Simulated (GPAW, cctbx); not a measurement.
# How the cutoff changes the density of ZnGeP₂

ZnGeP₂, tetragonal, space group I4̄2d (No. 122), a = 5.510 Å and c = 10.853 Å. Three structure factors of the conventional cell, by PBE in GPAW, with cutoffs from 250 eV to 750 eV on a 4 × 4 × 4 mesh. The cell and the atoms were relaxed with PBE first.

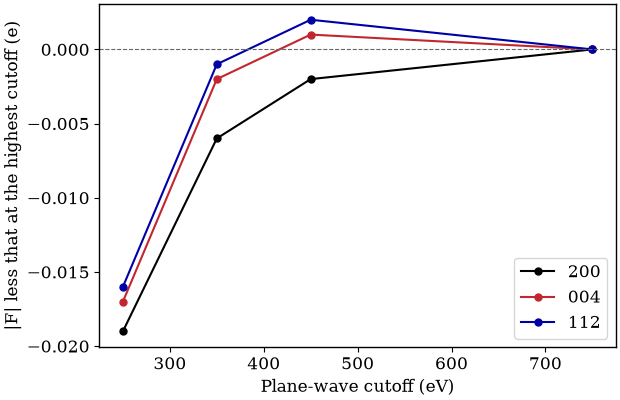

At 250 eV the worst of the three is off by 0.019 e from the last run. From 450 eV on, all three stay within 0.005 e of it. Bonding changes these structure factors by 0.99, 0.92 and 0.64 e, so even the coarsest run gives the change well.

Unless a measurement is named, the values are calculated.

Measured cost of the runs behind these results (ZnGeP2), on shared hosts:

| program | run | level | atoms | k-mesh | cutoff | hardware | runs | wall time |
| --- | --- | --- | --- | --- | --- | --- | --- | --- |
| GPAW | SCF and density | PBE | 8 | 4×4×4 | 450 eV | 4 MPI ranks of AMD EPYC 7B13 (Zen 3) | 1 | 22 s |
| cctbx | structure factors | – | – | – | – | 1 thread of AMD EPYC 7B13 (Zen 3) | 4 | 0.42 to 0.44 s each |
| GPAW | SCF and density | PBE | 8 | 4×4×4 | 250 eV | 4 MPI ranks of AMD EPYC 7B13 (Zen 3) | 1 | 11 s |
| GPAW | SCF and density | PBE | 8 | 4×4×4 | 350 eV | 4 MPI ranks of AMD EPYC 7B13 (Zen 3) | 1 | 16 s |
| GPAW | SCF and density | PBE | 8 | 4×4×4 | 750 eV | 4 MPI ranks of AMD EPYC 7B13 (Zen 3) | 1 | 45 s |

Each time is that of one step. Some steps read the files of earlier runs, which need not all be listed here.
